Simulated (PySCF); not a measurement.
# Single-point calculation, with input and output: HF

The run: single-point calculation of HF. Method and program: RHF-based MP2, H def2-TZVP, F def2-TZVP; non-relativistic Hamiltonian; density fitting (PySCF 2.14.0).

The geometry comes from this level: PBE0.

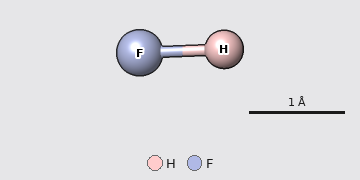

*The structure (ball-and-stick view, seen at a tilt).*

Bond lengths as drawn: F–H 0.92 Å.

**Input**
```python
from pyscf import gto, scf, dft
mol = gto.M(atom='''
H      0.000000    -0.000000    -0.873685
F      0.000000     0.000000     0.046347''',
    basis={'H': 'def2-TZVP', 'F': 'def2-TZVP'},
    charge=0, spin=0)
mf = scf.RHF(mol)
aux = {'H': 'def2-universal-JKFIT', 'F': 'def2-universal-JKFIT'}
mf = mf.density_fit(auxbasis=aux)
mf.conv_tol = 1e-09
mf.diis_space = 10
mf.max_cycle = 60
mf.verbose = 4
mf.kernel()
```

The script is an equivalent of the set-up of the self-consistent field. The run itself was carried out by a driver, which started from the orbitals of the step before it where there was one and computed the further properties.

Launch command:
```bash
OMP_NUM_THREADS=4 python axn.py task.json out
```

**What the program printed**
```
init E= -100.059207668372
  HOMO = -0.655316769025468  LUMO = 0.128249968053396  gap/eV = 21.32194
cycle= 1 E= -100.063131883079  delta_E= -0.00392  |g|= 0.0198  |ddm|= 0.102
  HOMO = -0.647891948822133  LUMO = 0.128118813163717  gap/eV = 21.11633
cycle= 2 E= -100.063177403565  delta_E= -4.55e-05  |g|= 0.0026  |ddm|= 0.0115
  HOMO = -0.647218067595565  LUMO = 0.128421073945795  gap/eV = 21.10622
cycle= 3 E= -100.063178970611  delta_E= -1.57e-06  |g|= 0.00052  |ddm|= 0.00246
  HOMO = -0.647150447512055  LUMO = 0.128462071295779  gap/eV = 21.10549
cycle= 4 E= -100.063179057101  delta_E= -8.65e-08  |g|= 0.000208  |ddm|= 0.000403
  HOMO = -0.647237900586555  LUMO = 0.128472136144879  gap/eV = 21.10815
cycle= 5 E= -100.063179066916  delta_E= -9.82e-09  |g|= 5.77e-05  |ddm|= 0.000124
  HOMO = -0.647221704543926  LUMO = 0.128477384911939  gap/eV = 21.10785
```

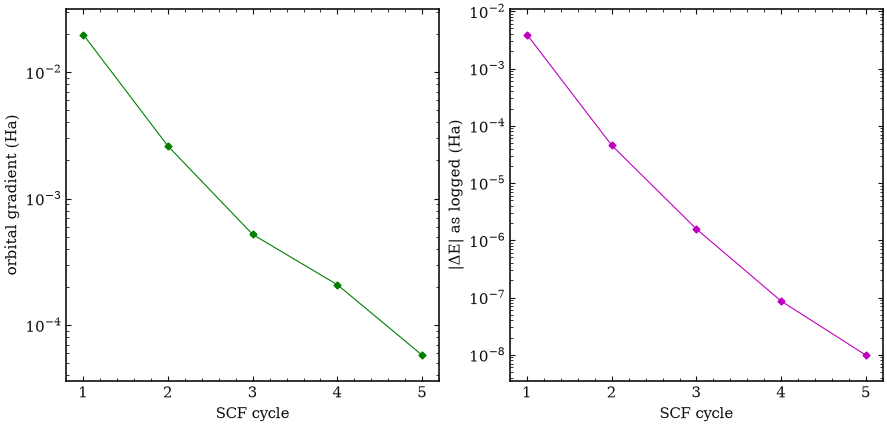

*Convergence of the self-consistent field: orbital gradient and size of the energy change against the SCF cycle.*

The residual falls at every step.

```
Extra cycle  E= -100.063179067885  delta_E= -9.69e-10  |g|= 3.19e-05  |ddm|= 4.19e-05
converged SCF energy = -100.063179067885
```

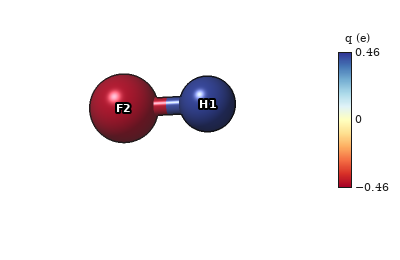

*Mulliken charges, as the colour of each atom (ball-and-stick view, seen at a tilt; atoms are numbered from 1 in the order of the input; Mulliken charges depend strongly on the basis).*

By element: H +0.43 and F −0.43 e.

**Results in brief**

```csv
quantity,value
outcome,converged
total energy,−100.330279 hartree
SCF energy,−100.063179 hartree
HOMO,−17.61 eV
LUMO,3.50 eV
dipole moment,2.02 D
hardware,"4 threads of Arm Neoverse N1, 112 GiB of memory available, shared host"
peak memory,0.26 GiB
```

Run time: the PySCF run behind this (2 atoms in its input) took 0.1 s (wall time) on 4 threads of Arm Neoverse N1. The machine was shared, so the time is rough.
